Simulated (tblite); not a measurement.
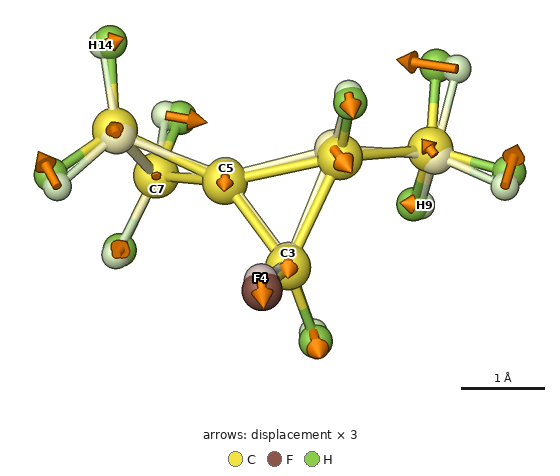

A relaxation of C6H9F. The starting structure is drawn faded, the final one solid; orange arrows show the displacements, magnified 3 times. The two geometries are superimposed by the best rigid fit.

A ball-and-stick model, seen from a free direction.

These are results of GFN2-xTB geometry optimisation, gas phase (tblite 0.8.0), not measurements. 

### What did the optimiser do to the structure, and how much energy did it gain?

After 65 geometry steps the energy has fallen by 14.1 kcal/mol. The atom that moves furthest after the best rigid fit is an H atom (0.28 Å). Largest moves by element: H 0.28 Å, C 0.17 Å, F 0.13 Å. Among the contacts that change: C–C 1.402 → 1.487 Å, C–C 1.432 → 1.480 Å, C–H 1.130 → 1.085 Å, C–H 1.111 → 1.080 Å. Bond angles that change, for instance: F–C–H 117.7° → 109.8°, C–C–C 112.5° → 119.8°, C–C–C 127.4° → 120.8°. The run took 0.31 s on 1 thread of Arm Neoverse V1, with other jobs on the host.
